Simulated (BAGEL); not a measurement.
# CHFGeN (SMILES N#[C][GeH][F]): UHF/3-21G (density fitting with qzvpp-jkfit)

Aim: the energy change on altering one bond length of CHFGeN at UHF/3-21G (density fitting with qzvpp-jkfit), from 2 runs. 

The calculation is run with BAGEL 1.2.2.

6 further runs of the same task are left out: 6 that didn't finish.

## (1) Starting point

CHFGeN has 5 atoms, charge 0, and is taken as a doublet. SMILES: `N#[C][GeH][F]`. The shape is that of a PBE0-D4/def2-TZVP optimisation.

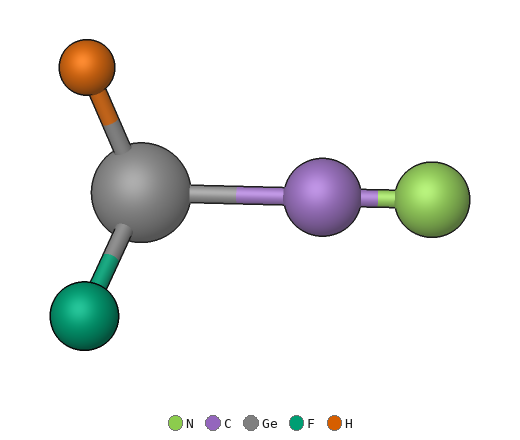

The structure, seen from a chosen angle (nitrogen green, carbon purple, germanium grey, fluorine teal, hydrogen orange).

## (2) A single-point energy at UHF/3-21G (density fitting with qzvpp-jkfit)

hf.json reads:

```json
{ "bagel": [

{
  "title": "molecule",
  "basis": "3-21g",
  "df_basis": "qzvpp-jkfit",
  "angstrom": true,
  "geometry": [
    { "atom": "N", "xyz": [       0.957700,      -1.505100,       1.476800 ] },
    { "atom": "C", "xyz": [       0.548100,      -0.785300,       0.674000 ] },
    { "atom": "Ge", "xyz": [       0.026100,       0.350100,      -0.788100 ] },
    { "atom": "F", "xyz": [      -1.661000,       0.033000,      -1.014600 ] },
    { "atom": "H", "xyz": [       0.178900,       1.833700,      -0.389500 ] }
  ]
},

{ "title": "uhf", "nopen": 1 },

{ "title": "print", "file": "orbitals.molden", "orbitals": true }

]}
```

The run is started by

```sh
$ BAGEL_NUM_THREADS=1 BAGEL hf.json > hf.out
```

Standard output:

```text
* using 1 threads per process

  ===============================================================
  ===============================================================

  *** Geometry ***

  { "atom" : "N", "xyz" : [      1.809791,     -2.844227,      2.790748 ] },
  { "atom" : "C", "xyz" : [      1.035759,     -1.484002,      1.273675 ] },
  { "atom" : "Ge", "xyz" : [      0.049322,      0.661593,     -1.489293 ] },
  { "atom" : "F", "xyz" : [     -3.138835,      0.062361,     -1.917316 ] },
  { "atom" : "H", "xyz" : [      0.338072,      3.465191,     -0.736048 ] },

  Number of auxiliary basis functions:      513

  Since a DF basis is specified, we compute 2- and 3-index integrals:
    o Being stored without compression. Storage requirement is 0.011 GB

  Number of basis functions:       51
  Number of electrons      :       55

    * METHOD: MOLECULE                             0.20

  *** Open-shell HF ***

  === Nuclear Repulsion ===
   231.8675469934

      * DIIS with orbital gradients will be used.

  === UHF iteration (3-21g) ===
      0      -2256.39811144          0.06066803           0.09
      1      -2256.50250934          0.05348166           0.09
      2      -2256.52885442          0.05025285           0.09
      3      -2256.63441695          0.00362805           0.09
      4      -2256.63535832          0.00114031           0.09
      5      -2256.63566068          0.00027992           0.09
      6      -2256.63571752          0.00008803           0.09
      7      -2256.63575345          0.00005019           0.09
      8      -2256.63578526          0.00003872           0.09
      9      -2256.63581491          0.00003414           0.09
     10      -2256.63586146          0.00002756           0.09
     11      -2256.63591467          0.00002212           0.09
     12      -2256.63596533          0.00001671           0.09
     13      -2256.63600720          0.00001130           0.09
     14      -2256.63602995          0.00000746           0.09
     15      -2256.63604152          0.00000551           0.09
     16      -2256.63604858          0.00000475           0.09
     17      -2256.63605640          0.00000383           0.09
     18      -2256.63606092          0.00000348           0.09
     19      -2256.63606303          0.00000337           0.09
     20      -2256.63606441          0.00000331           0.09
     21      -2256.63606626          0.00000312           0.09
     22      -2256.63606715          0.00000287           0.09
     23      -2256.63606787          0.00000250           0.09
     24      -2256.63606803          0.00000191           0.09
     25      -2256.63606796          0.00000156           0.09
     26      -2256.63606781          0.00000131           0.09
[... 38 lines of this table left out ...]
     65      -2256.63607022          0.00000001           0.09
     66      -2256.63607022          0.00000001           0.09
     67      -2256.63607022          0.00000001           0.09
     68      -2256.63607022          0.00000001           0.09
     69      -2256.63607022          0.00000001           0.09
     70      -2256.63607022          0.00000001           0.09
     71      -2256.63607022          0.00000001           0.09
     72      -2256.63607022          0.00000001           0.09
     73      -2256.63607022          0.00000001           0.09
     74      -2256.63607022          0.00000001           0.09
     75      -2256.63607022          0.00000001           0.09
     76      -2256.63607022          0.00000001           0.09
     77      -2256.63607022          0.00000001           0.09
    * SCF iteration converged.

    * S^2 (UHF) is 0.7947

    * Permanent dipole moment:
           (   -0.567731,    -0.922594,     0.979115) a.u.

    * METHOD: UHF                                  6.98

    * METHOD: PRINT                                0.01

  ===============================================================
```

Run time: 7.5 s. Hardware: 1 thread of Arm Neoverse V1, shared host.

## (3) The distorted shape at the same level

input.json reads:

```json
{ "bagel" : [

{
  "title" : "molecule",
  "basis" : "3-21g",
  "df_basis" : "qzvpp-jkfit",
  "angstrom" : true,
  "geometry" : [
    { "atom" : "N", "xyz" : [       1.210718,      -1.457544,       1.510769 ] },
    { "atom" : "C", "xyz" : [       0.801118,      -0.737744,       0.707969 ] },
    { "atom" : "Ge", "xyz" : [       0.279118,       0.397656,      -0.754131 ] },
    { "atom" : "F", "xyz" : [      -1.661000,       0.033000,      -1.014600 ] },
    { "atom" : "H", "xyz" : [       0.431918,       1.881256,      -0.355531 ] }
  ]
},

{
  "title" : "uhf",
  "nopen" : 1
},

{
  "title" : "print",
  "file" : "orbitals.molden",
  "orbitals" : true
}

]}
```

The run is started by

```sh
$ BAGEL_NUM_THREADS=1 BAGEL input.json > input.out
```

Standard output:

```text
* using 1 threads per process

  ===============================================================
  ===============================================================

  *** Geometry ***

  { "atom" : "N", "xyz" : [      2.287925,     -2.754359,      2.854940 ] },
  { "atom" : "C", "xyz" : [      1.513894,     -1.394134,      1.337868 ] },
  { "atom" : "Ge", "xyz" : [      0.527457,      0.751461,     -1.425101 ] },
  { "atom" : "F", "xyz" : [     -3.138835,      0.062361,     -1.917316 ] },
  { "atom" : "H", "xyz" : [      0.816207,      3.555059,     -0.671856 ] },

  Number of auxiliary basis functions:      513

  Since a DF basis is specified, we compute 2- and 3-index integrals:
    o Being stored without compression. Storage requirement is 0.011 GB

  Number of basis functions:       51
  Number of electrons      :       55

    * METHOD: MOLECULE                             0.20

  *** Open-shell HF ***

  === Nuclear Repulsion ===
   219.2395659030

      * DIIS with orbital gradients will be used.

  === UHF iteration (3-21g) ===
      0      -2256.32491904          0.06422530           0.09
      1      -2256.42819399          0.05930740           0.09
      2      -2256.46735795          0.05509188           0.09
      3      -2256.59677617          0.00464992           0.09
      4      -2256.59827173          0.00149196           0.09
      5      -2256.59879477          0.00044868           0.09
      6      -2256.59890955          0.00014749           0.09
      7      -2256.59896146          0.00006257           0.09
      8      -2256.59899426          0.00004234           0.09
      9      -2256.59902514          0.00003439           0.09
     10      -2256.59906500          0.00002872           0.09
     11      -2256.59909318          0.00002624           0.09
     12      -2256.59913465          0.00002208           0.09
     13      -2256.59918422          0.00001722           0.09
     14      -2256.59922793          0.00001176           0.09
     15      -2256.59924856          0.00000921           0.09
     16      -2256.59926017          0.00000740           0.09
     17      -2256.59927212          0.00000535           0.09
     18      -2256.59927741          0.00000447           0.09
     19      -2256.59928149          0.00000340           0.09
     20      -2256.59928303          0.00000300           0.09
     21      -2256.59928392          0.00000268           0.09
     22      -2256.59928425          0.00000245           0.09
     23      -2256.59928481          0.00000199           0.09
     24      -2256.59928499          0.00000166           0.09
     25      -2256.59928515          0.00000125           0.09
     26      -2256.59928522          0.00000101           0.09
     27      -2256.59928530          0.00000086           0.09
     28      -2256.59928538          0.00000067           0.09
     29      -2256.59928543          0.00000056           0.09
     30      -2256.59928548          0.00000047           0.09
     31      -2256.59928552          0.00000038           0.09
     32      -2256.59928554          0.00000031           0.09
     33      -2256.59928554          0.00000028           0.09
     34      -2256.59928555          0.00000022           0.09
     35      -2256.59928556          0.00000017           0.09
     36      -2256.59928556          0.00000014           0.09
     37      -2256.59928556          0.00000011           0.09
     38      -2256.59928556          0.00000009           0.09
     39      -2256.59928556          0.00000007           0.09
     40      -2256.59928556          0.00000006           0.09
     41      -2256.59928556          0.00000005           0.09
     42      -2256.59928556          0.00000005           0.09
     43      -2256.59928556          0.00000004           0.09
     44      -2256.59928556          0.00000004           0.09
     45      -2256.59928556          0.00000004           0.09
     46      -2256.59928556          0.00000003           0.09
     47      -2256.59928556          0.00000003           0.09
     48      -2256.59928556          0.00000002           0.09
     49      -2256.59928556          0.00000002           0.09
     50      -2256.59928556          0.00000001           0.09
     51      -2256.59928556          0.00000001           0.09
    * SCF iteration converged.

    * S^2 (UHF) is 0.7969

    * Permanent dipole moment:
           (   -0.950680,    -0.984401,     0.869647) a.u.

    * METHOD: UHF                                  4.78

    * METHOD: PRINT                                0.01

  ===============================================================
```

Wall time 5.4 s (1 thread of Arm Neoverse V1, shared host).

## (4) Summary of results

Level: UHF/3-21G (density fitting with qzvpp-jkfit).

```
                                                          quantity           value
                                         first shape: total energy  -2256.63607 Eh
                                        first shape: dipole moment          3.71 D
                                                 first shape: ⟨S²⟩           0.795
                                     distorted shape: total energy  -2256.59929 Eh
                                    distorted shape: dipole moment          4.12 D
                                             distorted shape: ⟨S²⟩           0.797
energy change with the Ge3–F4 bond stretched from 1.732 to 1.991 Å        1.001 eV
```

What this shows: With the Ge3–F4 bond stretched from 1.732 to 1.991 Å the energy rises by 1.00 eV (97 kJ/mol). The first shape isn't relaxed at this level, so the change isn't measured from a minimum.
